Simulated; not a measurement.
Geometry relaxation of GeSi (part 1 of 2)

GeSi (slab, 4 atoms in the cell), computed with DFT PBE+D3(BJ), scalar-relativistic, plane waves, PAW, no spin polarisation.

The input holds or restrains some coordinates. Forces given for the steps count only the free coordinates. Figures and captions count atoms from 1; the log counts them from 0 in places.

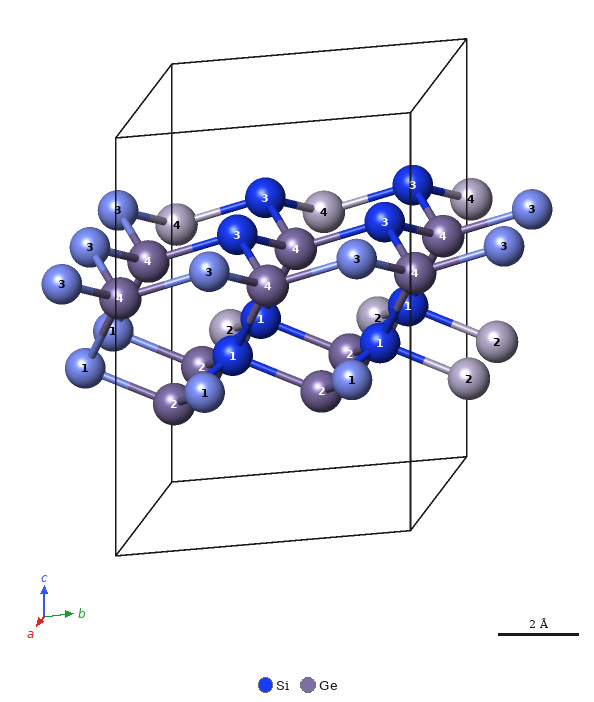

The structure as given in the input (ball-and-stick view of the 2 × 2 repeat of the cell, with the vacuum cut short, seen slightly off an axis; neighbours outside the cell are drawn fainter; atoms are numbered from 1 in the order of the input). An atom can appear more than once, as a periodic image.

### Key numbers

- outcome: converged under the restraints of the input
- electrons treated: 36
- free energy: −9860.5120 eV
- work function, top face: 4.56 eV
- work function, bottom face: 4.74 eV
- Fermi energy: −0.511 eV
- gap on the k-point mesh: 0.20 eV
- final volume: 248.61 Å³
- work function (upper face): 4.56 eV
- largest force (length of the vector) at the end, held atoms and coordinates included: 0.413 eV/Å
- hardware: 4 threads of Arm Neoverse N1, 98 GiB of memory available, shared host
- wall time: 48 s (CPU time 3.1 min)
- peak memory: 0.62 GiB

### The input
```yaml
crystal:
  lattice:
    - [3.920560513, 0.0, 0.0]
    - [-1.9602802565, 3.3953050013, 0.0]
    - [0.0, 0.0, 18.6764418172]
  atoms:
    - { symbol: Si, position: [0.3333333333, 0.6666666667, 0.2850722949] }
    - { symbol: Ge, position: [0.6666666667, 0.3333333333, 0.2409452531] }
    - { symbol: Si, position: [1.1666666667, 0.6666666667, 0.4435911351] }
    - { symbol: Ge, position: [0.8333333333, 1.0, 0.4012524902] }
basis:
  ecutwfc: 420
kpoints:
  mp_grid: { grid: [9, 9, 1] }
hamiltonian:
  xc: pbe
  dispersion: d3bj
scf:
  occupations: { method: gaussian, width: 0.1 }
output:
  forces: true
  eigenvalues: true
relax:
  adjacent_minimum: "off"
  f_tol: 0.003
  max_steps: 20
  constraints: [{ site: 1 }, { sites: [0, 2, 3], fix: xy }]
efield:
  axis: 3
  dipole_correction: true
  ramp_width: 0.04
```

Launched with:
```bash
dft run input.yaml --threads 4 --pin off --max-ram 12288MiB --backend cpu --events-out ev --progress --plain --runs-dir out
```

### What the program printed
```
Engine: dft, aarch64-unknown-linux-gnu
Pseudopotentials: kind: paw
Pseudopotential: Si, paw, valence charge 4, recommended cutoff 420 eV (normal), Si.paw
Pseudopotential: Ge, paw, valence charge 14, recommended cutoff 420 eV (normal), Ge.paw
Functional definition: PBE
  parameter kappa = 0.804
  parameter beta = 0.06672455060314922
  exchange = pbe_x(kappa = kappa, mu = beta*pi^2/3)
  correlation = pbe_c(beta = beta)
Crystal: 4 atoms, lattice volume = 248.611 Å³
Basis set: ecut = 420 eV, 4935 PW (Γ), exchange–correlation on 54×54×250 points (8 copies of the dense FFT grid, shifted against one another)
Bands: 22, of which v1, the nominal top of the filled ones, is band 18 counted from 1 (17 counted from 0)
Symmetry: 1 space group operations
Space group: P1 (ITA 1), of the structure as read, at distance tolerance 6.3e-5 Å
k-points: 41 of 81 (time reversal used)
Non-local potential: Si, projectors of the file, l = 0: 2, l = 1: 2, l = 2: 2
Non-local potential: Ge, projectors of the file, l = 0: 2, l = 1: 2, l = 2: 3, l = 3: 1
PAW form: soft (Blöchl's): semilocal exchange-correlation on the pseudo side does not see the compensation charge
PAW one-centre angular grid: Si, 110 points (default); XC on 64 Gauss nodes
PAW one-centre angular grid: Ge, 590 points (default); XC on 64 Gauss nodes
Initial density: superposition of atomic densities (neutral atoms: chi_scale 0, normalization atom), corrected by the library's trained network
Initial wavefunctions: pseudopotential atomic-orbital guess
Functional: x = pbe(κ = 0.804, μ = 0.2195149727645171), c = pbe(β = 0.06672455060314922)
SCF iter   1: F=—  HF=-9860.505701 eV  |F-HF|=—  |Δ(HF+E_count)|=         —  Δρ=1.63e-3  dr2=4.01e-2  ethr=1.77e-3  p=0.003 e·Å  D=2.50e-3 V/Å  ΔV_dip=-0.05 eV  dr2_dipole=1.27e-2  V_vac-E_F(+/−)=4.55/4.60 eV  ⟨swp⟩=7.1  Hψ=4710  notcnv=0
efield: sawtooth ramp at fractional position 0.8223 (placed from the atoms, in the widest stretch of the axis that holds none; the zero of the levels goes with the place), width 0.0400; the density the first Hamiltonian is built on has a dipole p = 0.003 e·Å; the dipole correction subtracts the counter field D = 2.50e-3 V/Å, which shifts the + side's vacuum level by -0.05 eV against the − side's; the planar-averaged density in the ramp window peaks in size at 1.6e-5 e/Å³
preconditioner: auto → Resta (q_TF=auto, 1.977 Å⁻¹)  ε∞=2.7  [insulator: Δε(μ)=0.299 eV  Ē_g=7.190 eV  σ=0.100 eV  W_gap=0.97  n_scr=40 (ndim 8)  ℏωp=9.4 eV  f_vac=0.596  D(μ)=0.08/eV (n_scr^D=0)  ε∞_Penn≈2.7  vacuum switching on, ρ_ref=3.7e-3 e/Å³]
SCF iter   2: F=—  HF=-9860.515592 eV  |F-HF|=—  |Δ(HF+E_count)|=   9.89e-3  Δρ=2.17e-3  dr2=1.64e-1  ethr=1.11e-4  p=0.039 e·Å  D=2.83e-2 V/Å  ΔV_dip=-0.53 eV  dr2_dipole=7.24e-2  V_vac-E_F(+/−)=4.32/4.85 eV  ⟨swp⟩=2.8  Hψ=1868  notcnv=0
preconditioner: auto → LDOS  [insulator: Δε(μ)=0.217 eV  Ē_g=7.180 eV  σ=0.100 eV  W_gap=0.88  n_scr=40 (ndim 8)  ℏωp=9.4 eV  f_vac=0.596  D(μ)=0.20/eV (n_scr^D=2)  ε∞_Penn≈2.7  β→1.0]
SCF iter   3: F=—  HF=-9860.502386 eV  |F-HF|=—  |Δ(HF+E_count)|=   1.32e-2  Δρ=6.24e-4  dr2=2.62e-3  ethr=1.11e-4  p=0.009 e·Å  D=6.50e-3 V/Å  ΔV_dip=-0.12 eV  dr2_dipole=7.57e-4  V_vac-E_F(+/−)=4.58/4.70 eV  ⟨swp⟩=2.0  Hψ=1190  notcnv=0
SCF iter   4: F=—  HF=-9860.501767 eV  |F-HF|=—  |Δ(HF+E_count)|=   6.19e-4  Δρ=1.50e-4  dr2=8.02e-5  ethr=7.27e-6  p=0.013 e·Å  D=9.67e-3 V/Å  ΔV_dip=-0.18 eV  dr2_dipole=9.17e-7  V_vac-E_F(+/−)=4.54/4.72 eV  ⟨swp⟩=2.0  Hψ=1640  notcnv=0
SCF iter   5: F=—  HF=-9860.501699 eV  |F-HF|=—  |Δ(HF+E_count)|=   6.80e-5  Δρ=4.82e-5  dr2=6.27e-6  ethr=2.23e-7  p=0.013 e·Å  D=9.57e-3 V/Å  ΔV_dip=-0.18 eV  dr2_dipole=6.91e-8  V_vac-E_F(+/−)=4.54/4.72 eV  ⟨swp⟩=2.0  Hψ=1640  notcnv=0
SCF iter   6: F=-9860.501699 eV  HF=-9860.501699 eV  |F-HF|=3.32e-7  |Δ(HF+E_count)|=   3.12e-7  Δρ=9.01e-6  dr2=1.77e-7  ethr=6.25e-10  p=0.013 e·Å  D=9.55e-3 V/Å  ΔV_dip=-0.18 eV  dr2_dipole=5.88e-9  V_vac-E_F(+/−)=4.54/4.72 eV  ⟨swp⟩=6.0  Hψ=5246  notcnv=0
SCF 1 converged in 6 iterations: F = -9860.501699 eV  dr2 = 1.77e-7
  greatest PAW one-centre occupation: 0.998 electrons in one spin orbital (limit 2), on the Ge atom at site 3 (counted from 0), in its partial waves of l = 2
relax step   1: F+E_penalty+E_count = -9860.50169889 eV  Δ(F+E_penalty+E_count) = +0.000e0 eV  max|allowed force component| = 1.984e-1 eV/Å  Δτ_max = 0.0000 Å  (6 SCF iters, dr2 threshold 2.25e-7 eV, accepted)
Initial density: handed on by an earlier stage of this run
Initial wavefunctions: those handed on with the density
iter 1 solved again at ethr=2.61e-5 eV; its pass at ethr=3.10e-3 eV (dr2=9.38e-3 eV) is discarded
SCF iter   1: F=—  HF=-9860.508899 eV  |F-HF|=—  |Δ(HF+E_count)|=         —  Δρ=1.56e-3  dr2=9.96e-3  ethr=2.61e-5  p=0.013 e·Å  D=9.56e-3 V/Å  ΔV_dip=-0.18 eV  dr2_dipole=9.35e-4  V_vac-E_F(+/−)=4.56/4.73 eV  ⟨swp⟩=2.0  Hψ=3415  notcnv=0
efield: sawtooth ramp at fractional position 0.8223 (handed on by an earlier solve), width 0.0400; the density the first Hamiltonian is built on has a dipole p = 0.013 e·Å; the dipole correction subtracts the counter field D = 9.56e-3 V/Å, which shifts the + side's vacuum level by -0.18 eV against the − side's; the planar-averaged density in the ramp window peaks in size at 1.7e-6 e/Å³
preconditioner: auto → LDOS  [insulator: Δε(μ)=0.174 eV  Ē_g=7.226 eV  σ=0.100 eV  W_gap=0.78  n_scr=40 (ndim 8)  ℏωp=9.4 eV  f_vac=0.599  D(μ)=0.29/eV (n_scr^D=2)  ε∞_Penn≈2.7  β→1.0]
SCF iter   2: F=—  HF=-9860.509975 eV  |F-HF|=—  |Δ(HF+E_count)|=   1.08e-3  Δρ=9.78e-4  dr2=1.45e-2  ethr=2.61e-5  p=0.019 e·Å  D=1.41e-2 V/Å  ΔV_dip=-0.26 eV  dr2_dipole=2.22e-3  V_vac-E_F(+/−)=4.48/4.75 eV  ⟨swp⟩=2.0  Hψ=1710  notcnv=0
SCF iter   3: F=—  HF=-9860.507501 eV  |F-HF|=—  |Δ(HF+E_count)|=   2.47e-3  Δρ=1.82e-4  dr2=2.01e-4  ethr=2.61e-5  p=0.013 e·Å  D=9.83e-3 V/Å  ΔV_dip=-0.18 eV  dr2_dipole=3.25e-5  V_vac-E_F(+/−)=4.56/4.75 eV  ⟨swp⟩=2.0  Hψ=1105  notcnv=0
SCF iter   4: F=—  HF=-9860.507492 eV  |F-HF|=—  |Δ(HF+E_count)|=   9.58e-6  Δρ=3.52e-5  dr2=3.66e-6  ethr=5.57e-7  p=0.014 e·Å  D=1.02e-2 V/Å  ΔV_dip=-0.19 eV  dr2_dipole=3.07e-8  V_vac-E_F(+/−)=4.56/4.75 eV  ⟨swp⟩=2.0  Hψ=1219  notcnv=0
SCF iter   5: F=-9860.507491 eV  HF=-9860.507491 eV  |F-HF|=3.51e-8  |Δ(HF+E_count)|=   5.12e-7  Δρ=7.75e-6  dr2=1.50e-7  ethr=6.83e-9  p=0.014 e·Å  D=1.02e-2 V/Å  ΔV_dip=-0.19 eV  dr2_dipole=1.45e-9  V_vac-E_F(+/−)=4.56/4.75 eV  ⟨swp⟩=8.4  Hψ=4825  notcnv=0
SCF 2 converged in 5 iterations: F = -9860.507491 eV  dr2 = 1.50e-7
relax step   2: F+E_penalty+E_count = -9860.50749109 eV  Δ(F+E_penalty+E_count) = -5.792e-3 eV  max|allowed force component| = 1.194e-1 eV/Å  Δτ_max = 0.0569 Å  (5 SCF iters, dr2 threshold 2.46e-6 eV, accepted)
SCF iter   1: F=—  HF=-9860.511842 eV  |F-HF|=—  |Δ(HF+E_count)|=         —  Δρ=9.74e-4  dr2=3.39e-3  ethr=1.29e-4  p=0.014 e·Å  D=1.02e-2 V/Å  ΔV_dip=-0.19 eV  dr2_dipole=5.66e-5  V_vac-E_F(+/−)=4.57/4.76 eV  ⟨swp⟩=3.0  Hψ=2200  notcnv=0
efield: sawtooth ramp at fractional position 0.8223 (handed on by an earlier solve), width 0.0400; the density the first Hamiltonian is built on has a dipole p = 0.014 e·Å; the dipole correction subtracts the counter field D = 1.02e-2 V/Å, which shifts the + side's vacuum level by -0.19 eV against the − side's; the planar-averaged density in the ramp window peaks in size at 1.7e-6 e/Å³
preconditioner: auto → LDOS  [insulator: Δε(μ)=0.187 eV  Ē_g=7.202 eV  σ=0.100 eV  W_gap=0.81  n_scr=40 (ndim 8)  ℏωp=9.4 eV  f_vac=0.598  D(μ)=0.29/eV (n_scr^D=2)  ε∞_Penn≈2.7  β→1.0]
SCF iter   2: F=—  HF=-9860.511785 eV  |F-HF|=—  |Δ(HF+E_count)|=   5.69e-5  Δρ=4.27e-4  dr2=2.31e-3  ethr=9.42e-6  p=0.014 e·Å  D=9.89e-3 V/Å  ΔV_dip=-0.18 eV  dr2_dipole=1.98e-4  V_vac-E_F(+/−)=4.55/4.73 eV  ⟨swp⟩=2.1  Hψ=1524  notcnv=0
SCF iter   3: F=—  HF=-9860.511402 eV  |F-HF|=—  |Δ(HF+E_count)|=   3.83e-4  Δρ=1.24e-4  dr2=2.13e-4  ethr=6.42e-6  p=0.015 e·Å  D=1.11e-2 V/Å  ΔV_dip=-0.21 eV  dr2_dipole=2.14e-5  V_vac-E_F(+/−)=4.56/4.76 eV  ⟨swp⟩=2.0  Hψ=1105  notcnv=0
SCF iter   4: F=—  HF=-9860.511354 eV  |F-HF|=—  |Δ(HF+E_count)|=   4.86e-5  Δρ=2.70e-5  dr2=4.94e-6  ethr=5.92e-7  p=0.015 e·Å  D=1.10e-2 V/Å  ΔV_dip=-0.21 eV  dr2_dipole=1.05e-6  V_vac-E_F(+/−)=4.55/4.76 eV  ⟨swp⟩=2.0  Hψ=1161  notcnv=0
SCF iter   5: F=-9860.511352 eV  HF=-9860.511353 eV  |F-HF|=6.18e-7  |Δ(HF+E_count)|=   6.31e-7  Δρ=8.27e-6  dr2=6.48e-7  ethr=2.48e-9  p=0.015 e·Å  D=1.10e-2 V/Å  ΔV_dip=-0.20 eV  dr2_dipole=6.62e-8  V_vac-E_F(+/−)=4.55/4.76 eV  ⟨swp⟩=8.6  Hψ=4776  notcnv=0
SCF 3 converged in 5 iterations: F = -9860.511352 eV  dr2 = 6.48e-7
relax step   3: F+E_penalty+E_count = -9860.51135230 eV  Δ(F+E_penalty+E_count) = -3.861e-3 eV  max|allowed force component| = 6.646e-2 eV/Å  Δτ_max = 0.0487 Å  (5 SCF iters, dr2 threshold 8.91e-7 eV, accepted)
SCF iter   1: F=—  HF=-9860.512109 eV  |F-HF|=—  |Δ(HF+E_count)|=         —  Δρ=4.01e-4  dr2=5.66e-4  ethr=9.18e-6  p=0.015 e·Å  D=1.10e-2 V/Å  ΔV_dip=-0.20 eV  dr2_dipole=1.22e-4  V_vac-E_F(+/−)=4.55/4.75 eV  ⟨swp⟩=2.0  Hψ=2051  notcnv=0
efield: sawtooth ramp at fractional position 0.8223 (handed on by an earlier solve), width 0.0400; the density the first Hamiltonian is built on has a dipole p = 0.015 e·Å; the dipole correction subtracts the counter field D = 1.10e-2 V/Å, which shifts the + side's vacuum level by -0.20 eV against the − side's; the planar-averaged density in the ramp window peaks in size at 3.8e-6 e/Å³
preconditioner: auto → LDOS  [insulator: Δε(μ)=0.190 eV  Ē_g=7.198 eV  σ=0.100 eV  W_gap=0.82  n_scr=40 (ndim 8)  ℏωp=9.4 eV  f_vac=0.599  D(μ)=0.28/eV (n_scr^D=2)  ε∞_Penn≈2.7  β→1.0]
SCF iter   2: F=—  HF=-9860.512065 eV  |F-HF|=—  |Δ(HF+E_count)|=   4.40e-5  Δρ=1.39e-4  dr2=3.59e-4  ethr=1.57e-6  p=0.013 e·Å  D=9.37e-3 V/Å  ΔV_dip=-0.17 eV  dr2_dipole=8.40e-5  V_vac-E_F(+/−)=4.56/4.73 eV  ⟨swp⟩=2.5  Hψ=1741  notcnv=0
SCF iter   3: F=—  HF=-9860.512020 eV  |F-HF|=—  |Δ(HF+E_count)|=   4.46e-5  Δρ=4.16e-5  dr2=2.49e-5  ethr=9.97e-7  p=0.014 e·Å  D=1.01e-2 V/Å  ΔV_dip=-0.19 eV  dr2_dipole=3.79e-6  V_vac-E_F(+/−)=4.56/4.75 eV  ⟨swp⟩=2.0  Hψ=1065  notcnv=0
SCF iter   4: F=-9860.512017 eV  HF=-9860.512017 eV  |F-HF|=1.46e-7  |Δ(HF+E_count)|=   3.23e-6  Δρ=7.02e-6  dr2=2.32e-7  ethr=3.80e-9  p=0.014 e·Å  D=1.00e-2 V/Å  ΔV_dip=-0.19 eV  dr2_dipole=3.87e-8  V_vac-E_F(+/−)=4.56/4.74 eV  ⟨swp⟩=6.1  Hψ=4749  notcnv=0
SCF 4 converged in 4 iterations: F = -9860.512017 eV  dr2 = 2.32e-7
relax step   4: F+E_penalty+E_count = -9860.51201662 eV  Δ(F+E_penalty+E_count) = -6.643e-4 eV  max|allowed force component| = 1.372e-2 eV/Å  Δτ_max = 0.0162 Å  (4 SCF iters, dr2 threshold 1.37e-6 eV, accepted)
```
